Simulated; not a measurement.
Run report: CH8Si2, molecular dynamics (part 1 of 2)

The run: molecular dynamics of CH8Si2. Method and program: RKS PBE0/6-31G*.

One setting was made poor on purpose. It belongs to a series of runs on one base structure; here: dynamics from the start. Figures and captions count atoms from 1; the log counts them from 0 in places.

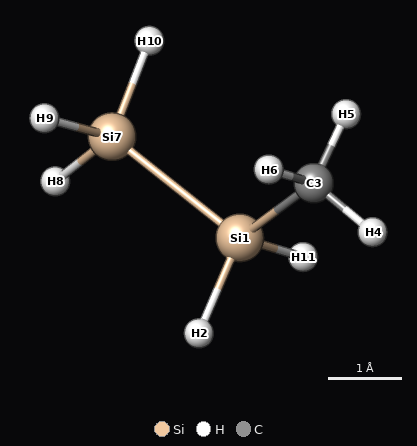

Fig. 1: The input geometry (ball-and-stick view, seen at a tilt; atoms are numbered from 1 in the order of the input).

Input:
```yaml
crystal:
  periodic: [false, false, false]
  atoms:
    - { symbol: Si, position_ang: [-0.001094, -0.100184, -0.165709] }
    - { symbol: H, position_ang: [-0.24447, -0.396647, 1.278437] }
    - { symbol: C, position_ang: [1.855139, -0.000457, -0.501997] }
    - { symbol: H, position_ang: [2.347958, -0.938678, -0.226939] }
    - { symbol: H, position_ang: [2.05233, 0.187421, -1.562755] }
    - { symbol: H, position_ang: [2.317075, 0.807089, 0.075472] }
    - { symbol: Si, position_ang: [-1.108089, 1.886386, -0.723857] }
    - { symbol: H, position_ang: [-2.57295, 1.778054, -0.456976] }
    - { symbol: H, position_ang: [-0.575989, 3.03274, 0.072739] }
    - { symbol: H, position_ang: [-0.924081, 2.213226, -2.169776] }
    - { symbol: H, position_ang: [-0.60333, -1.220351, -0.950038] }
basis:
  gaussian: { orbitals: "6-31G*" }
hamiltonian:
  xc: pbe0
md:
  timestep: 2.5
  n_steps: 40
  ensemble: nve
  temperature: 700.0
  initial_velocities: maxwell_boltzmann
  seed: 389188
```

Run on 1 thread of Arm Neoverse V2, 24 GiB of memory available, shared host.

Run as:
```bash
dft run input.yaml --threads 1 --pin off --max-ram 2048MiB --backend cpu --events-out ev --progress --plain --runs-dir out
```

The program's output:
```
Engine: dft, aarch64-unknown-linux-gnu
Functional definition: PBE0
  parameter a = 0.25
  parameter kappa = 0.804
  parameter beta = 0.06672455060314922
  exchange = (1 - a)*pbe_x(kappa = kappa, mu = beta*pi^2/3) + a*exact_x
  correlation = pbe_c(beta = beta)
783 factors; integrals over basis functions are off by at most 7.5e-4 eV
mean field evaluation 1: about -16910.4700 eV, gradient 3.6e1 eV
mean field evaluation 2: about -16909.5463 eV, gradient 3.9e1 eV
mean field evaluation 4: about -16913.5226 eV, gradient 5.5e-1 eV
mean field evaluation 8: about -16913.5350 eV, gradient 1.5e-2 eV
mean field -16913.53497073 eV, -621.5609457687 hartree, gradient 5.9e-5 eV, S^2 0.000000; 0 other end points of the search recorded, 0 dependent functions left out
the calculation of the forces begins
reference -16913.53499676 eV, -621.5609467252 hartree; 21, 21 occupied and 48, 48 virtual orbitals, 783 factors
md step     0: t =     0.00 fs  T =   700.0 K  F+E_penalty+E_count = -16913.53497073 eV  E_kin = 0.814338 eV  conserved = -16912.72063274 eV  (22 SCF iters)
these checks for a lower state are left out or cut short: starts, cluster_reference, orbital_swaps, neighbouring_geometries, increment
783 factors; integrals over basis functions are off by at most 6.1e-4 eV
mean field evaluation 16: about -16913.0477 eV, gradient 1.1e-1 eV
mean field -16913.05921221 eV, -621.5434619655 hartree, gradient 1.0e-5 eV, S^2 0.000000; 0 other end points of the search recorded, 0 dependent functions left out
[... from here on the field's lines of each further geometry are left out, up to the last ...]
md step     1: t =     2.50 fs  T =   418.6 K  F+E_penalty+E_count = -16913.05921221 eV  E_kin = 0.486954 eV  conserved = -16912.57225845 eV  (26 SCF iters)
md step     2: t =     5.00 fs  T =   303.5 K  F+E_penalty+E_count = -16912.98971211 eV  E_kin = 0.353085 eV  conserved = -16912.63662722 eV  (26 SCF iters)
md step     3: t =     7.50 fs  T =   244.8 K  F+E_penalty+E_count = -16912.90173305 eV  E_kin = 0.284830 eV  conserved = -16912.61690347 eV  (25 SCF iters)
md step     4: t =    10.00 fs  T =   188.1 K  F+E_penalty+E_count = -16912.83717759 eV  E_kin = 0.218848 eV  conserved = -16912.61832936 eV  (26 SCF iters)
md step     5: t =    12.50 fs  T =   369.7 K  F+E_penalty+E_count = -16913.05246118 eV  E_kin = 0.430136 eV  conserved = -16912.62232517 eV  (23 SCF iters)
md step     6: t =    15.00 fs  T =   467.0 K  F+E_penalty+E_count = -16913.20430888 eV  E_kin = 0.543306 eV  conserved = -16912.66100289 eV  (26 SCF iters)
md step     7: t =    17.50 fs  T =   294.1 K  F+E_penalty+E_count = -16912.89879587 eV  E_kin = 0.342089 eV  conserved = -16912.55670731 eV  (25 SCF iters)
md step     8: t =    20.00 fs  T =   441.6 K  F+E_penalty+E_count = -16913.17574599 eV  E_kin = 0.513781 eV  conserved = -16912.66196525 eV  (26 SCF iters)
md step     9: t =    22.50 fs  T =   461.2 K  F+E_penalty+E_count = -16913.17788508 eV  E_kin = 0.536559 eV  conserved = -16912.64132586 eV  (24 SCF iters)
md step    10: t =    25.00 fs  T =   325.6 K  F+E_penalty+E_count = -16912.96416516 eV  E_kin = 0.378759 eV  conserved = -16912.58540632 eV  (26 SCF iters)
md step    11: t =    27.50 fs  T =   363.9 K  F+E_penalty+E_count = -16913.04622425 eV  E_kin = 0.423337 eV  conserved = -16912.62288684 eV  (23 SCF iters)
md step    12: t =    30.00 fs  T =   279.6 K  F+E_penalty+E_count = -16912.96052796 eV  E_kin = 0.325254 eV  conserved = -16912.63527415 eV  (26 SCF iters)
md step    13: t =    32.50 fs  T =   224.7 K  F+E_penalty+E_count = -16912.86665646 eV  E_kin = 0.261425 eV  conserved = -16912.60523144 eV  (25 SCF iters)
md step    14: t =    35.00 fs  T =   423.2 K  F+E_penalty+E_count = -16913.13585137 eV  E_kin = 0.492359 eV  conserved = -16912.64349226 eV  (26 SCF iters)
md step    15: t =    37.50 fs  T =   389.8 K  F+E_penalty+E_count = -16913.07395870 eV  E_kin = 0.453485 eV  conserved = -16912.62047340 eV  (25 SCF iters)
md step    16: t =    40.00 fs  T =   327.7 K  F+E_penalty+E_count = -16912.98368174 eV  E_kin = 0.381221 eV  conserved = -16912.60246028 eV  (26 SCF iters)
md step    17: t =    42.50 fs  T =   378.1 K  F+E_penalty+E_count = -16913.11047554 eV  E_kin = 0.439852 eV  conserved = -16912.67062344 eV  (23 SCF iters)
md step    18: t =    45.00 fs  T =   215.1 K  F+E_penalty+E_count = -16912.84338208 eV  E_kin = 0.250284 eV  conserved = -16912.59309834 eV  (26 SCF iters)
md step    19: t =    47.50 fs  T =   315.6 K  F+E_penalty+E_count = -16912.99797152 eV  E_kin = 0.367180 eV  conserved = -16912.63079161 eV  (25 SCF iters)
md step    20: t =    50.00 fs  T =   501.3 K  F+E_penalty+E_count = -16913.23362718 eV  E_kin = 0.583159 eV  conserved = -16912.65046769 eV  (26 SCF iters)
md step    21: t =    52.50 fs  T =   415.3 K  F+E_penalty+E_count = -16913.13102494 eV  E_kin = 0.483080 eV  conserved = -16912.64794459 eV  (26 SCF iters)
md step    22: t =    55.00 fs  T =   336.5 K  F+E_penalty+E_count = -16912.99840836 eV  E_kin = 0.391456 eV  conserved = -16912.60695196 eV  (26 SCF iters)
md step    23: t =    57.50 fs  T =   388.8 K  F+E_penalty+E_count = -16913.13474335 eV  E_kin = 0.452350 eV  conserved = -16912.68239339 eV  (25 SCF iters)
md step    24: t =    60.00 fs  T =   214.3 K  F+E_penalty+E_count = -16912.82265531 eV  E_kin = 0.249253 eV  conserved = -16912.57340206 eV  (26 SCF iters)
md step    25: t =    62.50 fs  T =   337.5 K  F+E_penalty+E_count = -16913.07197665 eV  E_kin = 0.392582 eV  conserved = -16912.67939438 eV  (25 SCF iters)
md step    26: t =    65.00 fs  T =   313.5 K  F+E_penalty+E_count = -16912.99812772 eV  E_kin = 0.364714 eV  conserved = -16912.63341398 eV  (26 SCF iters)
md step    27: t =    67.50 fs  T =   216.9 K  F+E_penalty+E_count = -16912.87692428 eV  E_kin = 0.252274 eV  conserved = -16912.62465030 eV  (25 SCF iters)
md step    28: t =    70.00 fs  T =   360.1 K  F+E_penalty+E_count = -16913.04129935 eV  E_kin = 0.418902 eV  conserved = -16912.62239750 eV  (26 SCF iters)
md step    29: t =    72.50 fs  T =   487.9 K  F+E_penalty+E_count = -16913.23162973 eV  E_kin = 0.567550 eV  conserved = -16912.66407985 eV  (25 SCF iters)
md step    30: t =    75.00 fs  T =   392.2 K  F+E_penalty+E_count = -16913.03578068 eV  E_kin = 0.456265 eV  conserved = -16912.57951533 eV  (26 SCF iters)
md step    31: t =    77.50 fs  T =   495.0 K  F+E_penalty+E_count = -16913.24161890 eV  E_kin = 0.575832 eV  conserved = -16912.66578731 eV  (26 SCF iters)
md step    32: t =    80.00 fs  T =   275.9 K  F+E_penalty+E_count = -16912.92929130 eV  E_kin = 0.320928 eV  conserved = -16912.60836320 eV  (26 SCF iters)
md step    33: t =    82.50 fs  T =   141.9 K  F+E_penalty+E_count = -16912.76234381 eV  E_kin = 0.165102 eV  conserved = -16912.59724143 eV  (25 SCF iters)
md step    34: t =    85.00 fs  T =   301.9 K  F+E_penalty+E_count = -16912.97120543 eV  E_kin = 0.351224 eV  conserved = -16912.61998190 eV  (25 SCF iters)
md step    35: t =    87.50 fs  T =   358.7 K  F+E_penalty+E_count = -16913.03875330 eV  E_kin = 0.417250 eV  conserved = -16912.62150296 eV  (24 SCF iters)
md step    36: t =    90.00 fs  T =   333.7 K  F+E_penalty+E_count = -16912.98733915 eV  E_kin = 0.388208 eV  conserved = -16912.59913122 eV  (26 SCF iters)
md step    37: t =    92.50 fs  T =   408.4 K  F+E_penalty+E_count = -16913.14826101 eV  E_kin = 0.475086 eV  conserved = -16912.67317528 eV  (26 SCF iters)
md step    38: t =    95.00 fs  T =   270.5 K  F+E_penalty+E_count = -16912.92046265 eV  E_kin = 0.314685 eV  conserved = -16912.60577788 eV  (25 SCF iters)
md step    39: t =    97.50 fs  T =   353.4 K  F+E_penalty+E_count = -16913.03145048 eV  E_kin = 0.411110 eV  conserved = -16912.62034078 eV  (23 SCF iters)
the calculation of the forces begins
reference -16913.27023280 eV, -621.5512168291 hartree; 21, 21 occupied and 48, 48 virtual orbitals, 783 factors
783 factors; integrals over basis functions are off by at most 6.3e-4 eV
mean field evaluation 320: about -16913.2617 eV, gradient 6.8e-2 eV
mean field -16913.27020609 eV, -621.5512158476 hartree, gradient 9.4e-6 eV, S^2 0.000000; 1 other end points of the search recorded, 0 dependent functions left out
the calculation of the forces begins
reference -16913.27023280 eV, -621.5512168291 hartree; 21, 21 occupied and 48, 48 virtual orbitals, 783 factors
md step    40: t =   100.00 fs  T =   509.9 K  F+E_penalty+E_count = -16913.27020609 eV  E_kin = 0.593229 eV  conserved = -16912.67697732 eV  (23 SCF iters)
```

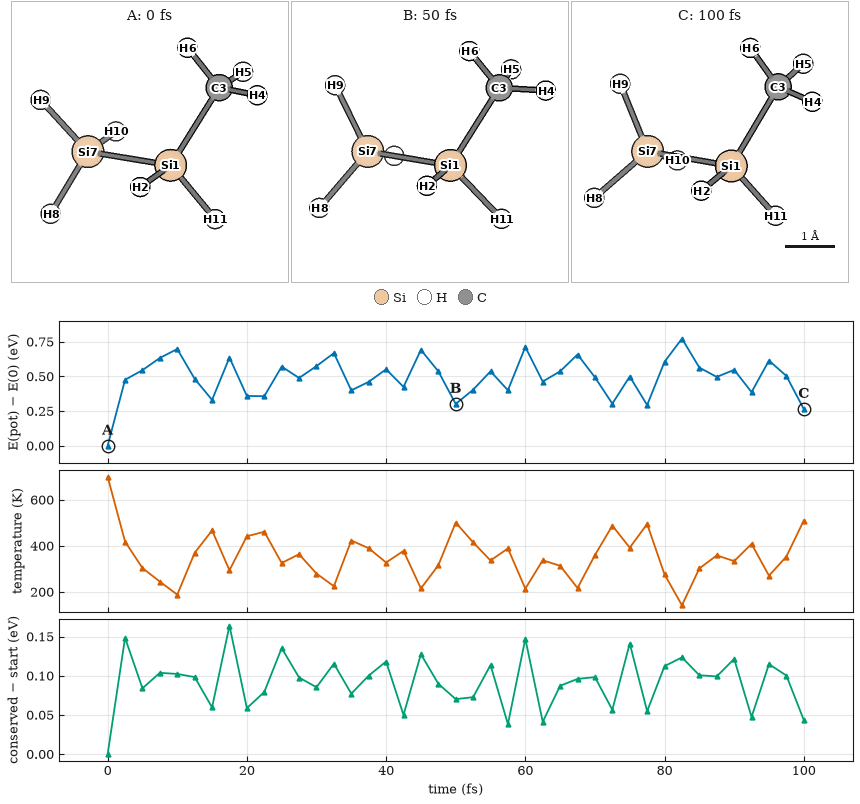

Fig. 2: Frames of the molecular dynamics (ball-and-stick, seen at a tilt) above the curves, on which the letters mark them. The trajectory kept here has 41 frames over 100 fs. The temperature starts at 700 K, ranges from 142 to 700 K and averages 353 K over the second half. The potential energy ends 0.265 eV above its first value. The conserved quantity stays within 0.16 eV. After an unweighted best fit of the last frame on the first, the root-mean-square displacement is 0.32 Å, and H8 has moved furthest (0.55 Å).

```
Total energy: -16913.27023280 eV, -621.5512168291 hartree
Atom 0 at    -0.006937    -0.127422    -0.188310 Å, force     0.218600     1.583294    -0.992799 eV/Å
Atom 1 at    -0.354482    -0.484713     1.178759 Å, force     0.056419    -0.286979     0.688836 eV/Å
Atom 2 at     1.859601     0.045267    -0.462896 Å, force    -0.836578     0.318021     0.652003 eV/Å
Atom 3 at     2.183665    -0.916680    -0.181282 Å, force     1.012704    -1.513706     0.207053 eV/Å
Atom 4 at     2.254808     0.289355    -1.423999 Å, force    -0.200626    -0.003246    -1.115814 eV/Å
Atom 5 at     2.351462     0.729835     0.202355 Å, force     0.016004     0.557735     0.727359 eV/Å
Atom 6 at    -1.109418     1.894711    -0.721943 Å, force     0.415385    -0.406251    -0.294654 eV/Å
Atom 7 at    -2.332709     1.979635     0.102713 Å, force    -0.374528     0.151315    -0.089122 eV/Å
Atom 8 at    -0.253043     3.070320    -0.390763 Å, force    -0.006628     0.032178    -0.002165 eV/Å
Atom 9 at    -1.369936     1.917745    -2.216066 Å, force    -0.124031     0.097532     0.465296 eV/Å
Atom 10 at    -0.536565    -1.140503    -1.101073 Å, force    -0.176721    -0.529894    -0.245993 eV/Å
Dipole moment:     0.196883    -0.089438     0.036101 e Å
```

Trajectory as extended XYZ (Å, eV, eV/Å), 19 of the 41 frames kept, from step=0 to step=40:
```
11
Properties=species:S:1:pos:R:3:forces:R:3 step=0 time_fs=0.0 energy=-16913.53497 temperature=700.0
Si   -0.0011   -0.1002   -0.1657    0.0070  -0.0025  -0.0058
H    -0.2445   -0.3966    1.2784   -0.0010   0.0030  -0.0022
C     1.8551   -0.0005   -0.5020    0.0005   0.0097  -0.0105
H     2.3480   -0.9387   -0.2269    0.0025  -0.0061   0.0022
H     2.0523    0.1874   -1.5628   -0.0049  -0.0025   0.0077
H     2.3171    0.8071    0.0755   -0.0046  -0.0034   0.0024
Si   -1.1081    1.8864   -0.7239   -0.0094   0.0151   0.0043
H    -2.5730    1.7781   -0.4570    0.0198   0.0039  -0.0043
H    -0.5760    3.0327    0.0727   -0.0094  -0.0124  -0.0127
H    -0.9241    2.2132   -2.1698   -0.0021  -0.0047   0.0173
H    -0.6033   -1.2204   -0.9500    0.0017  -0.0001   0.0016
11
Properties=species:S:1:pos:R:3:forces:R:3 step=2 time_fs=5.0 energy=-16912.98971 temperature=303.5
Si   -0.0012   -0.0852   -0.1735    0.0553  -1.9963  -0.4454
H    -0.0326   -0.5353    1.2349   -0.5675   0.1926   0.4343
C     1.8597   -0.0161   -0.4819   -1.4625   1.5205  -0.8907
H     2.2417   -1.0054   -0.2278    0.5460   0.3171  -0.1015
H     1.8490    0.2441   -1.5774    0.9826  -0.4054   0.9049
H     2.1824    0.8634    0.1298    0.5126  -0.9543  -0.5047
Si   -1.1055    1.8928   -0.7198    0.3636  -1.0607  -0.9343
H    -2.5097    1.7426   -0.4803   -1.1860  -0.0062   0.3850
H    -0.5573    3.0003    0.0017    0.4304   0.9800   0.6024
H    -1.0047    2.1238   -2.1892    0.1972   0.0674  -0.0128
H    -0.4954   -1.3800   -0.9680    0.1283   1.3453   0.5627
11
Properties=species:S:1:pos:R:3:forces:R:3 step=4 time_fs=10.0 energy=-16912.83718 temperature=188.1
Si   -0.0004   -0.0856   -0.1833    0.7750  -0.4605   2.2197
H     0.0478   -0.6202    1.2718   -0.7262   0.6874  -0.5201
C     1.8345   -0.0127   -0.4734   -0.9165  -0.0213  -0.2039
H     2.2517   -0.9987   -0.2498    0.2473   0.2866  -0.0357
H     1.8719    0.2367   -1.5147    0.9301   0.1115  -0.8505
H     2.1983    0.7941    0.1316    0.8614   0.3394   0.3286
Si   -1.1011    1.8918   -0.7222   -1.2192   0.6593   0.8250
H    -2.6616    1.7139   -0.4270    1.5230   0.3644  -0.1036
H    -0.4645    3.1464    0.0415   -0.7232  -1.2442  -0.8144
H    -1.0419    2.0512   -2.2085    0.1810   0.1611   0.1165
H    -0.3742   -1.2720   -0.8825   -0.9327  -0.8836  -0.9616
11
Properties=species:S:1:pos:R:3:forces:R:3 step=7 time_fs=17.5 energy=-16912.89880 temperature=294.1
Si    0.0081   -0.0963   -0.1726   -1.2167  -0.9837  -1.2161
H    -0.1302   -0.5052    1.2167   -0.2898  -0.1198   0.7433
C     1.7914    0.0103   -0.4797    4.7328   0.3684  -0.9432
H     2.3407   -0.9475   -0.2788   -0.8443   0.2190  -0.0022
H     2.2007    0.2358   -1.5352   -1.1981  -0.1096   1.2316
H     2.4380    0.7048    0.1621   -1.3473  -0.4240  -0.5368
Si   -1.1086    1.8944   -0.7181    1.0086  -2.0273  -1.4851
H    -2.4530    1.8022   -0.3546   -2.0972  -0.0618   0.5479
H    -0.5370    3.0181   -0.1331    0.9833   1.8436   0.9857
H    -1.0246    2.0115   -2.1995   -0.0136   0.1170  -0.0858
H    -0.5211   -1.3159   -1.0519    0.2823   1.1782   0.7606
```

Time and hardware: the PBE0/6-31G* dynamics run behind this (11 atoms in its input) took 1.8 min on one thread of Arm Neoverse V2. The machine was shared with other jobs. The program was a development build.
